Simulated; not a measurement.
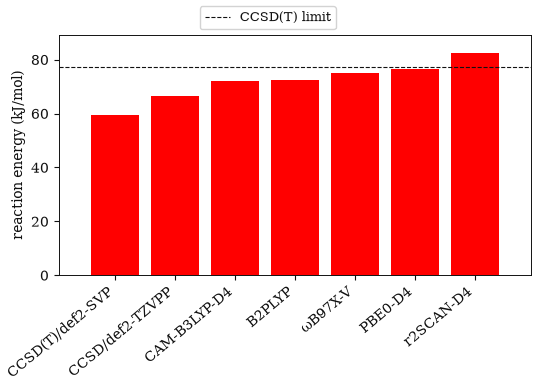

Electronic reaction energy of SiH₂SCl₂ (S[SiH](Cl)Cl) + H₂ ([H][H]) → SiH₃SCl (S[SiH2]Cl) + HCl (Cl) (SMILES in brackets) at several levels (functionals in def2-TZVPP unless a basis is named), isolated molecules at PBE0-D4 triple-zeta geometries, minima by their frequencies, no zero-point or thermal terms. The line is frozen-core CCSD(T) at the basis limit (MP2 extrapolated from triple and quadruple zeta, plus CCSD(T) less MP2 in a smaller set). B2PLYP holds a correlation term that converges slowly with the basis, so part of the distance to the limit is basis error. No dispersion term is added to B2PLYP. The distance of CCSD(T)/def2-SVP and CCSD/def2-TZVPP to the limit includes basis error. The limit lies 6.3 kJ/mol from CCSD(T)/def2-TZVPP, so the line itself is uncertain by a part of that.

Q: Which level comes closest to the line (CCSD(T) limit), and which misses most?

A: Closest PBE0-D4 (76.5 kJ/mol), against 77.4 kJ/mol; farthest CCSD(T)/def2-SVP (59.6 kJ/mol).

Q: Give the values.

A:
```csv
level,kJ/mol,less CCSD(T) limit
CCSD(T)/def2-SVP,59.6,−17.8
CCSD/def2-TZVPP,66.6,−10.8
CAM-B3LYP-D4,72.2,−5.1
B2PLYP,72.6,−4.8
ωB97X-V,74.9,−2.5
PBE0-D4,76.5,−0.9
r2SCAN-D4,82.4,5.1
CCSD(T) limit,77.4,0.0
```
